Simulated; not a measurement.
System: LiGaSnH, space group P3m1, 4 atoms in the cell, a structure borrowed from another compound.

```
Li Sn H Ga
1.0
     4.11731    0.00000    0.00000
    -2.05865    3.56569    0.00000
     0.00000    0.00000    4.76784
Li Sn H Ga
1 1 1 1
Direct
  0.00000 0.00000 0.00000
  0.33330 0.66670 0.45210
  0.66670 0.33330 0.93660
  0.66670 0.33330 0.60060
```

Computed with an electronic-structure code: DFT with PBE, PAW plane waves, no spin polarisation, 9×9×7 k mesh, 420 eV cutoff, Gaussian smearing of 0.082 eV.

What does the calculation give for the electronic structure?

It is a metal. The density of states at the Fermi level is about 2.1 per eV and cell (mean within 0.25 eV), or 0.52 per atom. By projected weight, the states within 0.3 eV of the Fermi level are Sn 5p (65 %) and Ga 4p (15 %). The tallest peak in the window is at −0.2 eV; by projected weight it is Sn 5p (60 %) and Ga 4p (15 %).

The structure was built from a prototype or by substitution, so it need not be a known phase. The atoms aren't at rest in this cell (largest force 1.2 eV/Å), so the relaxed material can differ. The cell is at 9 GPa in this functional.

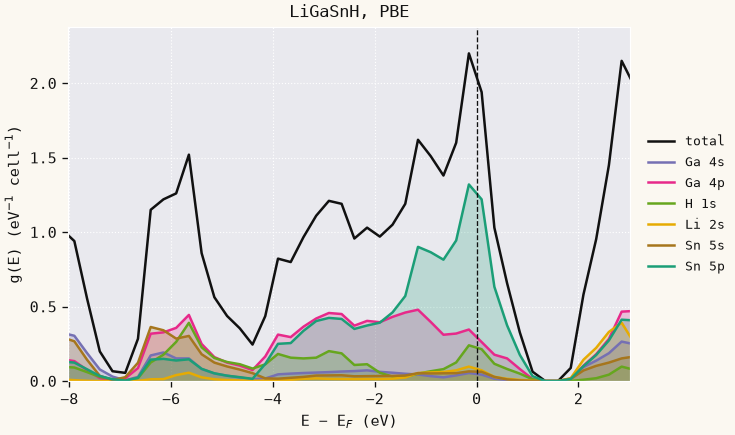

Density of states. Energies are counted from the Fermi level. The partial curves are projected on Löwdin-orthogonalised atomic shells.

Run time: the run behind this (4 atoms in its input) needed 49 s on one thread (processor not recorded). The program was a development build.
